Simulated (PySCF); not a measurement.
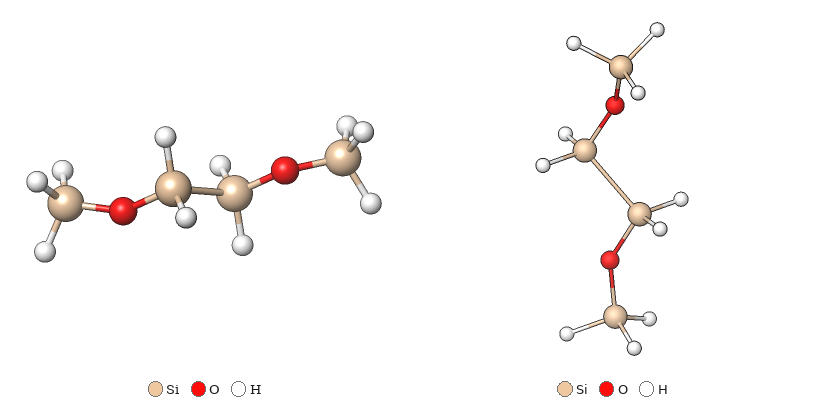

The same structure drawn twice, from different directions.

Computed geometry: PBE0-D3(BJ)/def2-SVP optimisation. No frequency run is at hand to confirm it as a minimum.

> Count the atoms of each element.

H₁₀O₂Si₄, 16 atoms: 10 hydrogen, 2 oxygen and 4 silicon.

> Does it have rings?

It has no ring.

> Which point group does it belong to?

C1.

> Give a SMILES string for it.

[SiH3]O[SiH2][SiH2]O[SiH3]

Time and hardware: the PBE0-D3(BJ)/def2-SVP geometry optimisation behind this (16 atoms in its input) took 1.7 min of wall time on one thread (processor not recorded).
